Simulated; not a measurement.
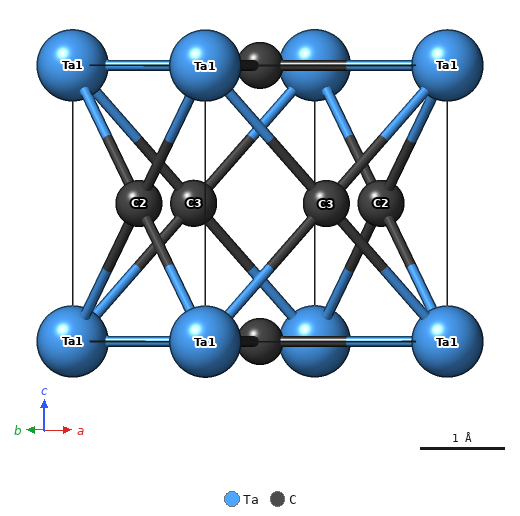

**Figure 1.** The input geometry (ball-and-stick view of the cell of the calculation, seen at an oblique angle; atoms are numbered from 1 in the order of the input).

Run report: TaC$_{3}$, single-point calculation

TaC$_{3}$ (Pm-3m, 4 atoms in the cell), computed with DFT, PBE, plane waves, PAW, no spin polarisation.

The structure was made by a generator, so it may or may not be a known phase. Figures and captions count atoms from 1; the log counts them from 0 in places.

**The input**
```yaml
crystal:
  lattice:
    - [3.2955355192, 0.0, 0.0]
    - [0.0, 3.2955355192, 0.0]
    - [0.0, 0.0, 3.2955355192]
  atoms:
    - { symbol: Ta, position: [0.0, 0.0, 0.0] }
    - { symbol: C, position: [0.0, 0.5, 0.5] }
    - { symbol: C, position: [0.5, 0.0, 0.5] }
    - { symbol: C, position: [0.5, 0.5, 0.0] }
basis:
  ecutwfc: 420
kpoints:
  mp_grid: { grid: [5, 5, 5] }
hamiltonian:
  xc: pbe
scf:
  occupations: { method: cold, width: 0.3 }
output:
  forces: true
  eigenvalues: true
  stress: true
```

Hardware: 1 thread of Intel Xeon @ 2.50GHz (Skylake/Cascade Lake), 128 GiB of memory available, shared host.

Command:
```bash
dft run input.yaml --threads 1 --pin off --max-ram 2560MiB --backend cpu --events-out ev --progress --plain --runs-dir out
```

**The program's output**
```
Engine: dft, x86_64-unknown-linux-gnu
Pseudopotentials: kind: paw
Pseudopotential: Ta, paw, valence charge 13, recommended cutoff 420 eV (normal), Ta.paw
Pseudopotential: C, paw, valence charge 4, recommended cutoff 420 eV (normal), C.paw
Functional definition: PBE
  parameter kappa = 0.804
  parameter beta = 0.06672455060314922
  exchange = pbe_x(kappa = kappa, mu = beta*pi^2/3)
  correlation = pbe_c(beta = beta)
Crystal: 4 atoms, lattice volume = 35.791 Å³
Basis set: ecut = 420 eV, 739 PW (Γ), exchange–correlation on 48×48×48 points (8 copies of the dense FFT grid, shifted against one another)
Bands: 17, of which v1, the nominal top of the filled ones, is band 13 counted from 1 (12 counted from 0)
Symmetry: 48 space group operations
Space group: Pm-3m (ITA 221), of the structure as read, at distance tolerance 3.3e-5 Å
k-points: 10 of 125
Non-local potential: Ta, projectors of the file, l = 0: 3, l = 1: 2, l = 2: 2, l = 3: 1
Non-local potential: C, projectors of the file, l = 0: 2, l = 1: 2, l = 2: 1
PAW form: soft (Blöchl's): semilocal exchange-correlation on the pseudo side does not see the compensation charge
PAW one-centre angular grid: Ta, 590 points (default); XC on 64 Gauss nodes
PAW one-centre angular grid: C, 110 points (default); XC on 64 Gauss nodes
Initial density: superposition of atomic densities (neutral atoms: chi_scale 0, normalization atom), corrected by the library's trained network
Initial wavefunctions: pseudopotential atomic-orbital guess
Functional: x = pbe(κ = 0.804, μ = 0.2195149727645171), c = pbe(β = 0.06672455060314922)
SCF iter   1: F=—  HF=-10677.060911 eV  |F-HF|=—  |Δ(HF+E_count)|=         —  Δρ=1.29e-2  dr2=9.79e-2  ethr=1.77e-3  ⟨swp⟩=5.0  Hψ=798  notcnv=0
preconditioner: auto → none  [metal: Δε(μ)=0.029 eV  Ē_g=8.931 eV  σ=0.300 eV  W_gap=0.07  n_scr=6 (ndim 8)  ℏωp=25.6 eV  f_vac=0.000  D(μ)=2.73/eV (n_scr^D=26)  sad-step TF]
SCF iter   2: F=—  HF=-10677.048166 eV  |F-HF|=—  |Δ(HF+E_count)|=   1.27e-2  S|Δr|=    0.00e0  Δρ=7.21e-3  dr2=3.41e-2  ethr=3.92e-4  ⟨swp⟩=1.0  Hψ=250  notcnv=0
SCF iter   3: F=—  HF=-10677.040624 eV  |F-HF|=—  |Δ(HF+E_count)|=   7.54e-3  S|Δr|=    0.00e0  Δρ=8.17e-4  dr2=8.48e-5  ethr=1.36e-4  ⟨swp⟩=2.0  Hψ=244  notcnv=0
SCF iter   4: F=—  HF=-10677.040663 eV  |F-HF|=—  |Δ(HF+E_count)|=   3.92e-5  S|Δr|=    0.00e0  Δρ=1.31e-4  dr2=4.57e-6  ethr=3.39e-7  ⟨swp⟩=2.4  Hψ=283  notcnv=0
SCF iter   5: F=—  HF=-10677.040662 eV  |F-HF|=—  |Δ(HF+E_count)|=   1.02e-6  S|Δr|=    0.00e0  Δρ=2.22e-5  dr2=1.35e-7  ethr=1.83e-8  ⟨swp⟩=2.0  Hψ=286  notcnv=0
SCF iter   6: F=-10677.040662 eV  HF=-10677.040662 eV  |F-HF|=7.93e-10  |Δ(HF+E_count)|=   6.16e-9  S|Δr|=    0.00e0  Δρ=3.08e-6  dr2=2.37e-9  ethr=4.00e-10  ⟨swp⟩=5.2  Hψ=673  notcnv=0
SCF 1 converged in 6 iterations: F = -10677.040662 eV  dr2 = 2.37e-9
  greatest PAW one-centre occupation: 0.999 electrons in one spin orbital (limit 2), on the Ta atom at site 0 (counted from 0), in its partial waves of l = 0
```

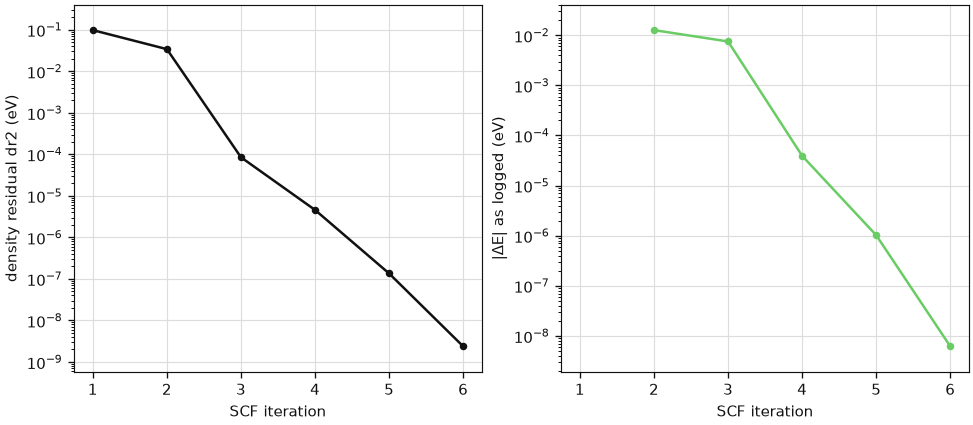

**Figure 2.** Convergence of the self-consistent field: density residual dr2 and size of the energy change against the SCF iteration. The residual falls at every step.

```
SCF converged after 6 iterations
Stability not checked: this state was not tested for a lower state beside it, because cold or Methfessel-Paxton smearing, or corrected tetrahedra, fill the levels in a way that the test cannot read (fill_not_monotonic; see scf.lower_state_search)
Free energy (F): -10677.040662 eV
Harris-Foulkes:  -10677.040662 eV  (|F-HF|=7.93e-10)
Internal energy: -10677.034152 eV  (E = F + TS)
E sigma→0 (E₀):  -10677.038492 eV
Entropy (-TS):   -0.006510 eV (-1.627 meV/atom)
Fermi energy:    16.454123 eV
--- Per-component energies (eV) ---
  E_band       = -48.607914
  E_kinetic    = 614.542302
  E_local      = -695.632851  (includes V_loc(G=0)·N_el)
  E_nonlocal   = 98.060880
  E_hartree    = 221.342991
  E_xc         = -360.581629
  E_vxc        = -380.115038  (∫ρ·V_xc dr)
  E_paw        = -8690.408202  (= ΣΔE_a)
  E_vpaw       = -128.150744  (= ΣTr[D̂ρ^β])
  E_aug_tail   = 0.000221  (compensation charges beyond the density's cutoff)
  E_ewald      = -1864.357865
  E_smearing   = -0.006510  (= −TS)
  E_closure    = -0.000000  (closes the sum)
  Σ components = -10677.040662   (vs F -10677.040662, Δ=0.00e0)
--- Forces (eV/Å), atoms counted from 1 ---
  atom   1  Ta     0.00000000    -0.00000000     0.00000000
  atom   2  C      0.00000000     0.00000000     0.00000000
  atom   3  C      0.00000000    -0.00000000     0.00000000
  atom   4  C      0.00000000     0.00000000     0.00000000
  max |Σ_I F_I| component: 6.90e-30 eV/Å
--- Stress (GPa, compression-positive) ---
        0.445425      -0.000000      -0.000000
       -0.000000       0.445425       0.000000
       -0.000000       0.000000       0.445425
  P = ⅓ Tr σ = 0.4454 GPa (4.454 kbar)
--- Band table (eV; the first three rows and the last of 10) ---
  k-point 0: bands = ["-52.4332", "-18.8750", "-18.8750", "-18.8750", "-0.1534", "7.8771", "7.8771", "11.6003", "11.6003", "11.6003", "16.9132", "16.9132", "16.9132", "17.4687", "17.4687", "17.4687", "18.6697"]
  k-point 1: bands = ["-52.4302", "-18.9692", "-18.8644", "-18.8644", "0.4248", "6.6275", "8.2979", "11.2880", "11.2880", "12.5692", "14.3848", "15.3235", "15.3235", "17.5820", "19.0338", "20.0107", "20.0107"]
  k-point 2: bands = ["-52.4255", "-19.1179", "-18.8471", "-18.8471", "1.9956", "4.2524", "9.5251", "10.6849", "10.6849", "11.6909", "14.8779", "15.1110", "15.1110", "17.7757", "18.0449", "19.0431", "19.0431"]
  k-point 9: bands = ["-52.4102", "-19.0509", "-19.0481", "-19.0481", "4.4425", "5.4691", "5.4691", "9.5307", "10.6945", "10.9053", "10.9053", "18.6344", "18.6344", "20.1005", "20.1005", "20.1049", "21.0931"]
```

**Summary**

- outcome: converged
- space group (tolerance 0.01 Å): Pm-3m (221)
- electrons treated: 25
- free energy: −10677.0407 eV
- Fermi energy: 16.454 eV
- gap on the k-point mesh: none (metallic)
- pressure: 0.45 GPa
- largest force (length of the vector): under 0.001 eV/Å
- wall time: 1.2 s
- peak memory: 0.33 GiB

**Remarks**

Settings chosen away from the usual ones: scf.occupations.method set to cold (from gaussian); scf.occupations.width set to 0.3 (from 0.1); kpoints.mp_grid.grid set to [5, 5, 5] (from [14, 14, 14]). These settings are looser than, or depart from, a standard set-up, so the numbers are not reference values for this system. Spin–orbit coupling is left out, which matters for Ta.
